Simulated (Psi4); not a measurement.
# C2H4O (oxirane) at CCSD/def2-SVPD

Aim: the vertical electron affinity of C2H4O (oxirane) at CCSD/def2-SVPD, from 2 runs. 

Program for the calculation: Psi4 1.11.

1 further run of the same task is left out (set aside as unsound or not needed).

**1. The molecule**

C2H4O: 7 atoms, total charge 0, spin state singlet. SMILES: `C1CO1`. The shape is that of a PBE0-D4/def2-TZVP optimisation.

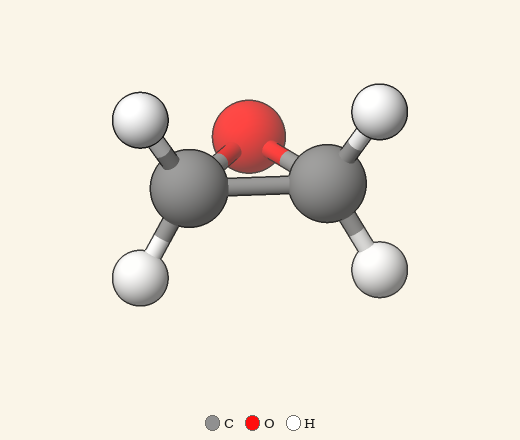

The structure, seen from a chosen angle (carbon grey, oxygen red, hydrogen white).

**2. A single-point energy at CCSD/def2-SVPD**

Input file job.dat:

```
memory 1.6 GB

molecule {
  C     -1.14233944    -0.51570626    -0.57390982
  C      1.22832198     0.31029303     0.56124866
  O     -0.64231791     2.07983257    -0.16308336
  H     -1.17011842    -1.10492287    -2.54149267
  H     -2.60479849    -1.32866644     0.61775147
  H      1.50611172     0.10355699     2.58609020
  H      2.94079180     0.32730056    -0.57315393
  units au
  symmetry c1
}

set basis def2-SVPD
set puream true
set e_convergence 1e-09
set d_convergence 1e-08
set scf_type pk
set num_frozen_docc 3

e, wfn = energy("ccsd", return_wfn=True)
print_variables()
```

On the command line:

```
$ psi4 -n 1 job.dat job.out
```

job.out:

```text
[...]
  Running in c1 symmetry.
[...]
  Nuclear repulsion =   75.707398170660454
[...]
  Multiplicity = 1
[...]
  Nalpha       = 12
  Nbeta        = 12
[...]
    Number of basis functions: 95
[...]
   @RHF iter   1:  -152.70772405156947   -3.45688e-01   3.25045e-03 ADIIS/DIIS
[...]
   @RHF iter  10:  -152.76109091711675   -1.94689e-11   8.19652e-09 DIIS
[...]
    Orbital Energies [Eh]
    ---------------------
    Doubly Occupied:
       1A    -20.573708     2A    -11.294103     3A    -11.293296
       4A     -1.411715     5A     -0.921808     6A     -0.858071
       7A     -0.711862     8A     -0.669453     9A     -0.559478
      10A     -0.544824    11A     -0.457195    12A     -0.454515
[...]
  @RHF Final Energy:  -152.76109091711675
   => Energetics <=
    Nuclear Repulsion Energy =             75.7073981706604542
    One-Electron Energy =                -357.4369211424685773
    Two-Electron Energy =                 128.9684320546913909
    Total Energy =                       -152.7610909171167464
[...]
 Multipole Moments:
 ------------------------------------------------------------------------------------
     Multipole            Electronic (a.u.)      Nuclear  (a.u.)        Total (a.u.)
 ------------------------------------------------------------------------------------
 L = 1.  Multiply by 2.5417464519 to convert [e a0] to [Debye]
 Dipole X            :         -0.4552684            0.7182576            0.2629892
 Dipole Y            :          1.4496407           -2.2872290           -0.8375883
 Dipole Z            :         -0.1042094            0.1643550            0.0601456
 Magnitude           :                                                    0.8799630
[...]
      * MP2 total energy                      = -153.240925680437272
[...]
      * CCSD total energy                     = -153.266763293099615
[...]
```

Run time: 32 s. Hardware: 1 thread of Intel Xeon Platinum 8259CL at 2.50GHz (Skylake/Cascade Lake), shared host; peak memory 0.91 GiB.

**3. The doublet anion, same level**

Input file calc.dat:

```
memory 1600 mb

molecule system {
  -1 2
  C
  C 1 1.457967
  O 2 1.415509 1 59.00454
  H 1 1.086983 3 115.33863 2 -110.54524
  H 1 1.087037 4 115.62793 3 138.79592
  H 2 1.087055 3 115.34416 1 -110.54408
  H 2 1.087032 6 115.62227 3 138.79474
  units angstrom
  symmetry c1
  no_reorient
  no_com
}

set globals {
  basis def2-SVPD
  reference uhf
  puream true
  e_convergence 1e-09
  d_convergence 1e-08
  scf_type pk
  num_frozen_docc 3
  maxiter 200
}

e, wfn = energy('ccsd', return_wfn=True)
```

On the command line:

```
$ psi4 calc.dat calc.out -n 1
```

calc.out:

```text
[...]
  Running in c1 symmetry.
[...]
  Nuclear repulsion =   75.707401054971911
[...]
  Multiplicity = 2
[...]
  Nalpha       = 13
  Nbeta        = 12
[...]
    Number of basis functions: 95
[...]
   @UHF iter   1:  -152.40043989841968   -3.84034e-02   5.09152e-03 ADIIS/DIIS
[...]
   @UHF iter  20:  -152.64345094735410   -1.13687e-12   4.80320e-09 DIIS
[...]
   @S^2 Observed:                7.508166566E-01
[...]
    Orbital Energies [Eh]
    ---------------------
    Alpha Occupied:
       1A    -20.409071     2A    -11.119980     3A    -11.119182
       4A     -1.245959     5A     -0.755634     6A     -0.690050
       7A     -0.543158     8A     -0.501072     9A     -0.393597
      10A     -0.372987    11A     -0.289023    12A     -0.288623
      13A      0.116446
    Alpha Virtual:
      14A      0.212027    15A      0.280939    16A      0.286684
      17A      0.327463    18A      0.341671    19A      0.356378
      20A      0.374717    21A      0.394975    22A      0.416800
      23A      0.435190    24A      0.447679    25A      0.484142
[...]
  @UHF Final Energy:  -152.64345094735410
   => Energetics <=
    Nuclear Repulsion Energy =             75.7074010549719105
    One-Electron Energy =                -361.3825537404646298
    Two-Electron Energy =                 133.0317017381386222
    Total Energy =                       -152.6434509473540970
  UHF NO Occupations:
  HONO-2 :   11  A 1.9999430
  HONO-1 :   12  A 1.9997523
[...]
 Multipole Moments:
 ------------------------------------------------------------------------------------
     Multipole            Electronic (a.u.)      Nuclear  (a.u.)        Total (a.u.)
 ------------------------------------------------------------------------------------
 L = 1.  Multiply by 2.5417464519 to convert [e a0] to [Debye]
 Dipole X            :         -0.0000528            0.0000445           -0.0000083
 Dipole Y            :         -2.8957061            2.4029817           -0.4927245
 Dipole Z            :         -0.0001588            0.0000233           -0.0001355
 Magnitude           :                                                    0.4927245
[...]
      * MP2 total energy                      = -153.136780600070352
[...]
      * CCSD total energy                     = -153.162592800274410
[...]
```

Run time: 1.8 min. Hardware: 1 thread of Intel Xeon Platinum 8259CL at 2.50GHz (Skylake/Cascade Lake), shared host; peak memory 0.95 GiB.

**4. What came out**

At CCSD/def2-SVPD, 3 core orbitals frozen:

```
                                                                 quantity          value
                                              singlet C2H4O: total energy  -153.26676 Eh
                       singlet C2H4O: HOMO energy (Hartree–Fock orbitals)      -12.37 eV
                       singlet C2H4O: LUMO energy (Hartree–Fock orbitals)        2.76 eV
                     singlet C2H4O: HOMO–LUMO gap (Hartree–Fock orbitals)       15.12 eV
               singlet C2H4O: correlation energy (3 core orbitals frozen)     -505.7 mEh
                                             singlet C2H4O: T1 diagnostic          0.012
                                              doublet anion: total energy  -153.16259 Eh
doublet anion: HOMO energy (Hartree–Fock orbitals) (highest over α and β)        3.17 eV
 doublet anion: LUMO energy (Hartree–Fock orbitals) (lowest over α and β)        5.77 eV
               doublet anion: correlation energy (3 core orbitals frozen)     -519.1 mEh
                         doublet anion: ⟨S²⟩ of the reference determinant          0.751
                                             doublet anion: T1 diagnostic          0.024
                        vertical electron affinity (to the doublet anion)      -2.835 eV
```

**Reading.** The anion lies 2.83 eV (273 kJ/mol) above the neutral: the electron isn't bound at this level, and such a value depends on the basis. The HOMO (doublet anion) lies at positive energy, 3.17 eV: the electron is unbound at this level or held by a compact basis; values depend on the basis.
